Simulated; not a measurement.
## CCl4: single-point calculation

- system: CCl4 (carbon tetrachloride), SMILES ClC(Cl)(Cl)Cl
- method: wB97X/def2-TZVP, RKS

The geometry comes from this level: PBE0-D4/def2-TZVP.

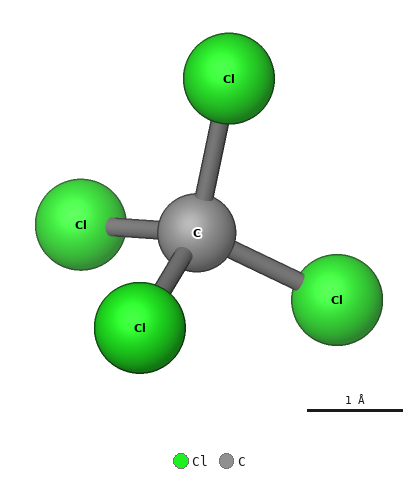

*The structure as given in the input (ball-and-stick view, seen at a tilt).*

Bond lengths as drawn: C–Cl 1.76 Å.

## Input
```yaml
crystal:
  periodic: [false, false, false]
  atoms:
    - symbol: Cl
      position_ang: [-0.668000, 0.146960, 1.624600]
    - symbol: C
      position_ang: [-0.000030, 0.000120, -0.000100]
    - symbol: Cl
      position_ang: [1.442040, -1.012680, 0.047270]
    - symbol: Cl
      position_ang: [-1.198720, -0.733970, -1.063930]
    - symbol: Cl
      position_ang: [0.424690, 1.599560, -0.607850]
basis:
  gaussian:
    orbitals: def2-TZVP
    final_grid: {core_spheres: 4, valence_spheres: 3, degree: 11}
hamiltonian: {xc: {name: wB97X}}
```

Run on 1 thread of Arm Neoverse V2, 24 GiB of memory available, shared host.

Command:
```bash
dft run input.yaml --threads 1 --pin off --max-ram 3480MiB --events-out events.jsonl --progress --plain --runs-dir runs
```

## What the program printed
```
Functional definition: wB97X
  name "wB97X"
  parameter omega = 0.3/bohr
  parameter cx = 0.157706
  parameter cx1 = 0.726479
  parameter cx2 = 1.04760
  parameter cx3 = -5.70635
  parameter cx4 = 13.2794
  parameter css1 = -4.33879
  parameter css2 = 18.2308
  parameter css3 = -31.7430
  parameter css4 = 17.2901
  parameter cos1 = 2.37031
  parameter cos2 = -11.3995
  parameter cos3 = 6.58405
  parameter cos4 = -3.78132
  exchange = spin_sum(e_x_unif_sr(omega)*poly(b97_u_x, 1 - cx, cx1, cx2, cx3, cx4)) + cx*exact_x_sr(omega)
      + exact_x_lr(omega)
  correlation = spin_sum(e_c_pw_same_spin*poly(b97_u_same, 1, css1, css2, css3, css4))
      + integral(e_c_pw_opposite_spin*poly(b97_u_opposite, 1, cos1, cos2, cos3, cos4))
1232 factors; their error is unknown
200 factors; integrals over basis functions are off by at most 3.3e-5 eV
mean field evaluation 1: about -51125.9676 eV, gradient 3.0e1 eV
mean field evaluation 2: about -51124.7788 eV, gradient 4.3e1 eV
mean field evaluation 4: about -51128.2230 eV, gradient 8.7e-1 eV
mean field evaluation 8: about -51128.2734 eV, gradient 3.7e-2 eV
mean field -51128.27341121 eV, -1878.9293918735 hartree, gradient 7.7e-5 eV, S^2 0.000000; 0 other end points of the search recorded, 0 dependent functions left out
reference -51128.27340978 eV, -1878.9293918210 hartree; 37, 37 occupied and 142, 142 virtual orbitals, 1232 factors
Total energy: -51128.27340978 eV, -1878.9293918210 hartree
```

## Results in brief

| quantity | value |
| --- | --- |
| outcome | converged |
| total energy | −1878.929392 hartree |
| basis functions | 179 |
| SCF solution under orbital rotations | stable |
| wall time | 8.4 s |
| peak memory | 0.52 GiB |
